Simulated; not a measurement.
# LiSi16 (charge +1): molecular dynamics (part 1 of 4)

LiSi16 (defect cell, 17 atoms in the cell, total charge +1), computed with DFT PBEsol, scalar-relativistic, plane waves, PAW, PAW set soft_1, no spin polarisation.

One setting was made poor on purpose. It belongs to a series of runs on one base structure; here: dynamics from the last frame of the run before. Figures and captions count atoms from 1; the log counts them from 0 in places.

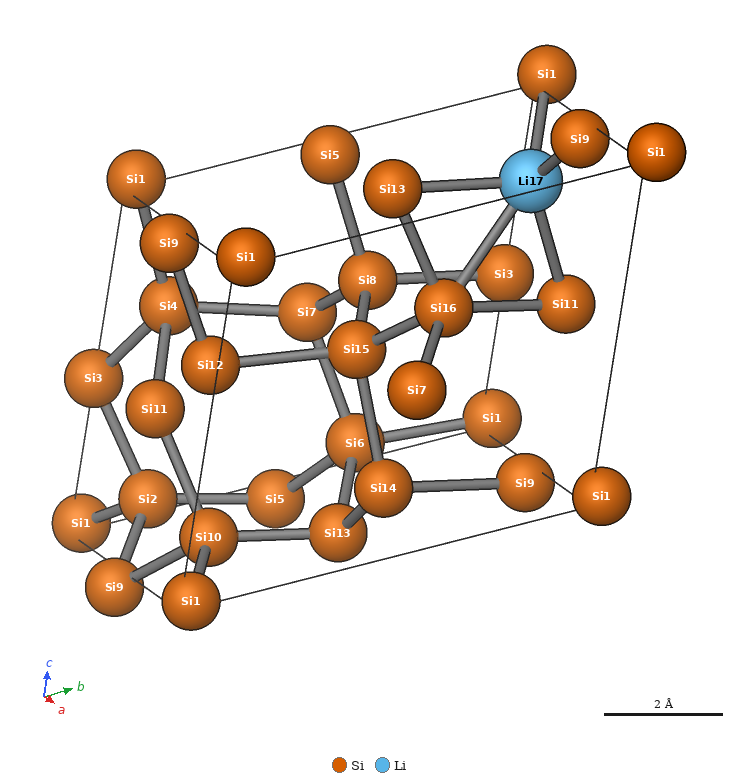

The starting structure (ball-and-stick view of the cell of the calculation, seen slightly off an axis; atoms are numbered from 1 in the order of the input).

The input
```yaml
accuracy: low
crystal:
  lattice:
    - [0.0, 5.43, 5.43]
    - [5.43, 0.0, 5.43]
    - [5.43, 5.43, 0.0]
  atoms:
    - { symbol: Si, position: [0.00501841, 0.02442605, 0.02374821] }
    - { symbol: Si, position: [0.17159924, 0.13197524, 0.09932454] }
    - { symbol: Si, position: [0.03986058, -0.0137255, 0.46384585] }
    - { symbol: Si, position: [0.06258844, 0.14030482, 0.63326672] }
    - { symbol: Si, position: [0.06088661, 0.48922539, -0.03399773] }
    - { symbol: Si, position: [0.15302533, 0.64067014, 0.10380505] }
    - { symbol: Si, position: [0.00328542, 0.51304764, 0.48740915] }
    - { symbol: Si, position: [0.1751403, 0.60031803, 0.59283859] }
    - { symbol: Si, position: [0.54312168, -0.03233535, -0.0235558] }
    - { symbol: Si, position: [0.62534195, 0.16128207, 0.08164196] }
    - { symbol: Si, position: [0.44321865, 0.02938278, 0.45408692] }
    - { symbol: Si, position: [0.64613176, 0.08973239, 0.60826] }
    - { symbol: Si, position: [0.53683282, 0.514671, -0.03290576] }
    - { symbol: Si, position: [0.70335058, 0.56087688, 0.12055979] }
    - { symbol: Si, position: [0.53782489, 0.48761235, 0.50836222] }
    - { symbol: Si, position: [0.62428096, 0.665552, 0.59441429] }
    - { symbol: Li, position: [0.39071418, 0.90729989, 0.83724723] }
total_charge: 1
basis:
  ecutwfc: 420.0
kpoints:
  mp_grid: { grid: [2, 2, 2] }
hamiltonian:
  xc: pbesol
  pseudopotentials: { kind: paw, paw: { folder: soft_1 } }
scf:
  occupations: { method: fermi_dirac, width: 0.002 }
  lower_state_search: "off"
  max_iter: 79
md:
  timestep: 1
  n_steps: 200
  ensemble: nvt_nose_hoover
  temperature: 1260.0
  initial_velocities: maxwell_boltzmann
  seed: 338711
  nose_hoover: { tau: 50.0, chain_length: 1 }
```

Launch command:
```bash
dft run input.yaml --threads 1 --pin off --max-ram 3072MiB --backend cpu --events-out ev --progress --plain --runs-dir out
```

The program's output
```
Warning: md: disabling space-group detection — thermal motion breaks the input geometry's symmetry, so no spatial operation reduces the k-mesh or symmetrises the density; time reversal is kept, so that k and −k are solved as one point where they differ and the mesh holds both, and exact exchange and, on two spinor components, a DFT+U term hold to it where the run has them: on two components no moment then forms, and a state that bears one, which a typed moment (crystal.atoms[].spin; refused beside efield: under a hybrid functional) reaches, can lie lower, under hf by electronvolts; crystal.symmetry.detect: false (a key that needs symmetry detection or time reversal refuses this as the deck is read) with time_reversal: false beside it drops time reversal too
Warning: [file] the record states the generating functional pbe (its physics header spells it `PBE`), which answers neither for hamiltonian.xc's functional nor for the pbesol family's — results may be inconsistent (PPs are generated against a specific XC)
Warning: [file] the record states the generating functional pbe (its physics header spells it `PBE`), which answers neither for hamiltonian.xc's functional nor for the pbesol family's — results may be inconsistent (PPs are generated against a specific XC)
Engine: dft, aarch64-unknown-linux-gnu
Pseudopotentials: kind: paw
Pseudopotential: Si, paw, valence charge 4, recommended cutoff 420 eV (normal), [file]
Pseudopotential: Li, paw, valence charge 3, recommended cutoff 420 eV (normal), [file]
Functional definition: PBEsol
  exchange = pbesol_x
  correlation = pbesol_c
Crystal: 17 atoms, lattice volume = 320.206 Å³
Basis set: ecut = 420 eV, 6231 PW (Γ), exchange–correlation on 108×108×108 points (8 copies of the dense FFT grid, shifted against one another)
Bands: 50, of which v1, the nominal top of the filled ones, is band 33 counted from 1 (32 counted from 0)
Symmetry: 1 space group operations
k-points: 8
Non-local potential: Si, projectors of the file, l = 0: 2, l = 1: 2, l = 2: 1
Non-local potential: Li, projectors of the file, l = 0: 3, l = 1: 2, l = 2: 1
PAW form: soft (Blöchl's): semilocal exchange-correlation on the pseudo side does not see the compensation charge
PAW frozen core: Si, regenerated for the run's functional, and the local potential with it (the file was generated under x = pbe(κ = 0.804, μ = 0.2195149727645171), c = pbe(β = 0.06672455060314922))
PAW one-centre angular grid: Si, 110 points (default); XC on 64 Gauss nodes
PAW one-centre angular grid: Li, 110 points (default); XC on 64 Gauss nodes
Initial density: superposition of atomic densities (chi_scale 0.1, normalization cell, long waves kept (reshape's long-wave potential 0.03 eV rms))
Initial wavefunctions: pseudopotential atomic-orbital guess
Functional: x = pbesol(κ = 0.804, μ = 0.12345679012345678), c = pbesol(β = 0.046)
SCF iter   1: F=—  HF=-10152.802335 eV  |F-HF|=—  |Δ(HF+E_count)|=         —  Δρ=4.81e-2  dr2=1.05e1  ethr=3.10e-3  ⟨swp⟩=7.6  Hψ=2131  notcnv=0  defer=42
preconditioner: auto → Resta (q_TF=auto, 2.097 Å⁻¹)  ε∞=5.4  [insulator: Δε(μ)=0.473 eV  Ē_g=7.889 eV  σ=0.002 eV  W_gap=1.00  n_scr=58 (ndim 8)  ℏωp=16.6 eV  f_vac=0.000  D(μ)=0.00/eV (n_scr^D=0)  ε∞_Penn≈5.4]
SCF iter   2: F=—  HF=-10150.606905 eV  |F-HF|=—  |Δ(HF+E_count)|=    2.20e0  Δρ=2.67e-2  dr2=2.63e0  ethr=3.10e-3  ⟨swp⟩=3.4  Hψ=752  notcnv=0  defer=75
SCF iter   3: F=—  HF=-10149.869566 eV  |F-HF|=—  |Δ(HF+E_count)|=   7.37e-1  Δρ=3.48e-3  dr2=6.59e-2  ethr=3.10e-3  ⟨swp⟩=2.8  Hψ=572  notcnv=0  defer=75
SCF iter   4: F=—  HF=-10149.868820 eV  |F-HF|=—  |Δ(HF+E_count)|=   7.47e-4  Δρ=1.14e-3  dr2=4.91e-3  ethr=9.99e-5  ⟨swp⟩=3.4  Hψ=650  notcnv=0  defer=75
SCF iter   5: F=—  HF=-10149.871506 eV  |F-HF|=—  |Δ(HF+E_count)|=   2.69e-3  Δρ=2.00e-4  dr2=2.44e-4  ethr=7.44e-6  ⟨swp⟩=2.1  Hψ=544  notcnv=0  defer=75
SCF iter   6: F=—  HF=-10149.871623 eV  |F-HF|=—  |Δ(HF+E_count)|=   1.17e-4  Δρ=4.37e-5  dr2=1.25e-5  ethr=3.69e-7  ⟨swp⟩=2.9  Hψ=656  notcnv=0  defer=75
SCF iter   7: F=—  HF=-10149.871596 eV  |F-HF|=—  |Δ(HF+E_count)|=   2.64e-5  Δρ=1.18e-5  dr2=9.49e-7  ethr=1.90e-8  ⟨swp⟩=2.1  Hψ=588  notcnv=0  defer=75
SCF iter   8: F=—  HF=-10149.871597 eV  |F-HF|=—  |Δ(HF+E_count)|=   2.12e-7  Δρ=3.19e-6  dr2=6.57e-8  ethr=1.44e-9  ⟨swp⟩=2.1  Hψ=507  notcnv=0  defer=75
SCF iter   9: F=-10149.871597 eV  HF=-10149.871597 eV  |F-HF|=7.59e-10  |Δ(HF+E_count)|=   2.17e-8  Δρ=8.77e-7  dr2=5.09e-9  ethr=2.58e-11  ⟨swp⟩=5.0  Hψ=1297  notcnv=0
SCF 1 converged in 9 iterations: F = -10149.871597 eV  dr2 = 5.09e-9
  greatest PAW one-centre occupation: 1.000 electrons in one spin orbital (limit 2), on the Li atom at site 16 (counted from 0), in its partial waves of l = 0
md step     0: t =     0.00 fs  T =  1260.0 K  F+E_penalty+E_count = -10149.87159652 eV  E_kin = 2.605882 eV  conserved = -10147.26571494 eV  (9 SCF iters)
Initial density: handed on by an earlier stage of this run
Initial wavefunctions: those handed on with the density
iter 1 solved again at ethr=4.48e-6 eV; its pass at ethr=3.10e-3 eV (dr2=2.95e-3 eV) is discarded
SCF iter   1: F=—  HF=-10149.845943 eV  |F-HF|=—  |Δ(HF+E_count)|=         —  Δρ=1.00e-3  dr2=4.21e-3  ethr=4.48e-6  ⟨swp⟩=9.5  Hψ=2429  notcnv=0  defer=3
eigensolver tolerance schedule calibrated: the retry pair's looser diagonalisation under-reported the residual by θ = 0.30 (0.11/decade); ethr = c·dr2/N_el runs at the constant in force after the calibration composes with the one it found (an armed cap, an earlier calibration), c = 9.0e-2
preconditioner: auto → Resta (q_TF=auto, 2.097 Å⁻¹)  ε∞=5.6  [insulator: Δε(μ)=0.284 eV  Ē_g=7.750 eV  σ=0.002 eV  W_gap=1.00  n_scr=58 (ndim 8)  ℏωp=16.6 eV  f_vac=0.000  D(μ)=0.00/eV (n_scr^D=0)  ε∞_Penn≈5.6]
SCF iter   2: F=—  HF=-10149.845104 eV  |F-HF|=—  |Δ(HF+E_count)|=   8.39e-4  Δρ=5.12e-4  dr2=7.84e-4  ethr=4.48e-6  ⟨swp⟩=4.6  Hψ=756  notcnv=0  defer=10
SCF iter   3: F=—  HF=-10149.844946 eV  |F-HF|=—  |Δ(HF+E_count)|=   1.59e-4  Δρ=8.81e-5  dr2=1.98e-5  ethr=1.07e-6  ⟨swp⟩=4.9  Hψ=831  notcnv=0  defer=18
SCF iter   4: F=—  HF=-10149.844943 eV  |F-HF|=—  |Δ(HF+E_count)|=   2.40e-6  Δρ=1.48e-5  dr2=8.78e-7  ethr=2.71e-8  ⟨swp⟩=2.2  Hψ=645  notcnv=0  defer=18
SCF iter   5: F=—  HF=-10149.844913 eV  |F-HF|=—  |Δ(HF+E_count)|=   3.04e-5  Δρ=3.05e-6  dr2=4.26e-8  ethr=1.20e-9  ⟨swp⟩=2.2  Hψ=647  notcnv=0  defer=18
SCF iter   6: F=-10149.844913 eV  HF=-10149.844913 eV  |F-HF|=1.23e-9  |Δ(HF+E_count)|=   1.35e-8  Δρ=7.97e-7  dr2=4.68e-9  ethr=2.32e-11  ⟨swp⟩=4.9  Hψ=1234  notcnv=0
SCF 2 converged in 6 iterations: F = -10149.844913 eV  dr2 = 4.68e-9
md step     1: t =     1.00 fs  T =  1247.1 K  F+E_penalty+E_count = -10149.84491294 eV  E_kin = 2.579257 eV  conserved = -10147.26565864 eV  (6 SCF iters)
[... from here on the SCF iterations and repeated set-up lines of each step are left out, up to the last step ...]
md step     2: t =     2.00 fs  T =  1235.7 K  F+E_penalty+E_count = -10149.82128762 eV  E_kin = 2.555698 eV  conserved = -10147.26561561 eV  (6 SCF iters)
md step     3: t =     3.00 fs  T =  1226.2 K  F+E_penalty+E_count = -10149.80138779 eV  E_kin = 2.535887 eV  conserved = -10147.26558872 eV  (6 SCF iters)
md step     4: t =     4.00 fs  T =  1218.6 K  F+E_penalty+E_count = -10149.78562574 eV  E_kin = 2.520249 eV  conserved = -10147.26557998 eV  (6 SCF iters)
md step     5: t =     5.00 fs  T =  1213.1 K  F+E_penalty+E_count = -10149.77413074 eV  E_kin = 2.508925 eV  conserved = -10147.26558983 eV  (3 SCF iters)
md step     6: t =     6.00 fs  T =  1209.7 K  F+E_penalty+E_count = -10149.76674292 eV  E_kin = 2.501763 eV  conserved = -10147.26561734 eV  (2 SCF iters)
md step     7: t =     7.00 fs  T =  1208.0 K  F+E_penalty+E_count = -10149.76303142 eV  E_kin = 2.498343 eV  conserved = -10147.26565934 eV  (3 SCF iters)
md step     8: t =     8.00 fs  T =  1207.8 K  F+E_penalty+E_count = -10149.76233655 eV  E_kin = 2.498010 eV  conserved = -10147.26571240 eV  (2 SCF iters)
md step     9: t =     9.00 fs  T =  1208.8 K  F+E_penalty+E_count = -10149.76383245 eV  E_kin = 2.499944 eV  conserved = -10147.26577192 eV  (3 SCF iters)
md step    10: t =    10.00 fs  T =  1210.4 K  F+E_penalty+E_count = -10149.76660440 eV  E_kin = 2.503236 eV  conserved = -10147.26583147 eV  (6 SCF iters)
md step    11: t =    11.00 fs  T =  1212.2 K  F+E_penalty+E_count = -10149.76973261 eV  E_kin = 2.506970 eV  conserved = -10147.26588478 eV  (3 SCF iters)
md step    12: t =    12.00 fs  T =  1213.8 K  F+E_penalty+E_count = -10149.77237460 eV  E_kin = 2.510304 eV  conserved = -10147.26592914 eV  (3 SCF iters)
md step    13: t =    13.00 fs  T =  1214.9 K  F+E_penalty+E_count = -10149.77383812 eV  E_kin = 2.512546 eV  conserved = -10147.26596174 eV  (2 SCF iters)
md step    14: t =    14.00 fs  T =  1215.2 K  F+E_penalty+E_count = -10149.77363809 eV  E_kin = 2.513214 eV  conserved = -10147.26597685 eV  (3 SCF iters)
md step    15: t =    15.00 fs  T =  1214.6 K  F+E_penalty+E_count = -10149.77153330 eV  E_kin = 2.512067 eV  conserved = -10147.26597417 eV  (2 SCF iters)
md step    16: t =    16.00 fs  T =  1213.2 K  F+E_penalty+E_count = -10149.76754140 eV  E_kin = 2.509120 eV  conserved = -10147.26595575 eV  (3 SCF iters)
md step    17: t =    17.00 fs  T =  1211.0 K  F+E_penalty+E_count = -10149.76193140 eV  E_kin = 2.504643 eV  conserved = -10147.26592315 eV  (2 SCF iters)
md step    18: t =    18.00 fs  T =  1208.4 K  F+E_penalty+E_count = -10149.75519515 eV  E_kin = 2.499126 eV  conserved = -10147.26587928 eV  (3 SCF iters)
md step    19: t =    19.00 fs  T =  1205.5 K  F+E_penalty+E_count = -10149.74799937 eV  E_kin = 2.493236 eV  conserved = -10147.26582832 eV  (2 SCF iters)
md step    20: t =    20.00 fs  T =  1202.9 K  F+E_penalty+E_count = -10149.74112100 eV  E_kin = 2.487748 eV  conserved = -10147.26577565 eV  (6 SCF iters)
md step    21: t =    21.00 fs  T =  1200.8 K  F+E_penalty+E_count = -10149.73537015 eV  E_kin = 2.483472 eV  conserved = -10147.26572594 eV  (3 SCF iters)
md step    22: t =    22.00 fs  T =  1199.7 K  F+E_penalty+E_count = -10149.73150996 eV  E_kin = 2.481170 eV  conserved = -10147.26568512 eV  (3 SCF iters)
md step    23: t =    23.00 fs  T =  1199.9 K  F+E_penalty+E_count = -10149.73018630 eV  E_kin = 2.481486 eV  conserved = -10147.26565561 eV  (3 SCF iters)
md step    24: t =    24.00 fs  T =  1201.5 K  F+E_penalty+E_count = -10149.73187445 eV  E_kin = 2.484898 eV  conserved = -10147.26563859 eV  (3 SCF iters)
md step    25: t =    25.00 fs  T =  1204.8 K  F+E_penalty+E_count = -10149.73684087 eV  E_kin = 2.491667 eV  conserved = -10147.26563778 eV  (3 SCF iters)
md step    26: t =    26.00 fs  T =  1209.7 K  F+E_penalty+E_count = -10149.74511246 eV  E_kin = 2.501818 eV  conserved = -10147.26565412 eV  (3 SCF iters)
md step    27: t =    27.00 fs  T =  1216.1 K  F+E_penalty+E_count = -10149.75645286 eV  E_kin = 2.515108 eV  conserved = -10147.26568830 eV  (3 SCF iters)
md step    28: t =    28.00 fs  T =  1223.8 K  F+E_penalty+E_count = -10149.77035104 eV  E_kin = 2.531020 eV  conserved = -10147.26574063 eV  (2 SCF iters)
md step    29: t =    29.00 fs  T =  1232.4 K  F+E_penalty+E_count = -10149.78602895 eV  E_kin = 2.548768 eV  conserved = -10147.26580869 eV  (3 SCF iters)
md step    30: t =    30.00 fs  T =  1241.4 K  F+E_penalty+E_count = -10149.80247280 eV  E_kin = 2.567329 eV  conserved = -10147.26588891 eV  (6 SCF iters)
md step    31: t =    31.00 fs  T =  1250.1 K  F+E_penalty+E_count = -10149.81848776 eV  E_kin = 2.585501 eV  conserved = -10147.26597632 eV  (3 SCF iters)
md step    32: t =    32.00 fs  T =  1258.1 K  F+E_penalty+E_count = -10149.83277403 eV  E_kin = 2.601974 eV  conserved = -10147.26606538 eV  (3 SCF iters)
md step    33: t =    33.00 fs  T =  1264.6 K  F+E_penalty+E_count = -10149.84402111 eV  E_kin = 2.615430 eV  conserved = -10147.26614820 eV  (3 SCF iters)
md step    34: t =    34.00 fs  T =  1269.1 K  F+E_penalty+E_count = -10149.85102020 eV  E_kin = 2.624659 eV  conserved = -10147.26621337 eV  (4 SCF iters)
md step    35: t =    35.00 fs  T =  1271.0 K  F+E_penalty+E_count = -10149.85281951 eV  E_kin = 2.628720 eV  conserved = -10147.26623790 eV  (5 SCF iters)
md step    36: t =    36.00 fs  T =  1270.4 K  F+E_penalty+E_count = -10149.84909752 eV  E_kin = 2.627340 eV  conserved = -10147.26616536 eV  (6 SCF iters)
md step    37: t =    37.00 fs  T =  1267.2 K  F+E_penalty+E_count = -10149.84029118 eV  E_kin = 2.620714 eV  conserved = -10147.26623376 eV  (5 SCF iters)
md step    38: t =    38.00 fs  T =  1261.2 K  F+E_penalty+E_count = -10149.82573618 eV  E_kin = 2.608310 eV  conserved = -10147.26631256 eV  (7 SCF iters)
md step    39: t =    39.00 fs  T =  1252.0 K  F+E_penalty+E_count = -10149.80452442 eV  E_kin = 2.589312 eV  conserved = -10147.26631393 eV  (6 SCF iters)
md step    40: t =    40.00 fs  T =  1239.6 K  F+E_penalty+E_count = -10149.77666998 eV  E_kin = 2.563700 eV  conserved = -10147.26628067 eV  (6 SCF iters)
md step    41: t =    41.00 fs  T =  1224.3 K  F+E_penalty+E_count = -10149.74273866 eV  E_kin = 2.532048 eV  conserved = -10147.26622082 eV  (4 SCF iters)
md step    42: t =    42.00 fs  T =  1206.5 K  F+E_penalty+E_count = -10149.70369758 eV  E_kin = 2.495334 eV  conserved = -10147.26613963 eV  (3 SCF iters)
md step    43: t =    43.00 fs  T =  1187.0 K  F+E_penalty+E_count = -10149.66083882 eV  E_kin = 2.454869 eV  conserved = -10147.26604196 eV  (3 SCF iters)
md step    44: t =    44.00 fs  T =  1166.4 K  F+E_penalty+E_count = -10149.61570696 eV  E_kin = 2.412218 eV  conserved = -10147.26593230 eV  (3 SCF iters)
md step    45: t =    45.00 fs  T =  1145.5 K  F+E_penalty+E_count = -10149.57002207 eV  E_kin = 2.369120 eV  conserved = -10147.26581627 eV  (2 SCF iters)
md step    46: t =    46.00 fs  T =  1125.4 K  F+E_penalty+E_count = -10149.52559567 eV  E_kin = 2.327408 eV  conserved = -10147.26569928 eV  (3 SCF iters)
md step    47: t =    47.00 fs  T =  1106.7 K  F+E_penalty+E_count = -10149.48424212 eV  E_kin = 2.288916 eV  conserved = -10147.26558737 eV  (2 SCF iters)
md step    48: t =    48.00 fs  T =  1090.5 K  F+E_penalty+E_count = -10149.44768815 eV  E_kin = 2.255391 eV  conserved = -10147.26548610 eV  (3 SCF iters)
```

Timing: the PBEsol dynamics run behind this (17 atoms in its input) took 11 min on one thread of Arm Neoverse V2, with a peak memory of 0.62 GiB. The host was shared, and the program was a development build.
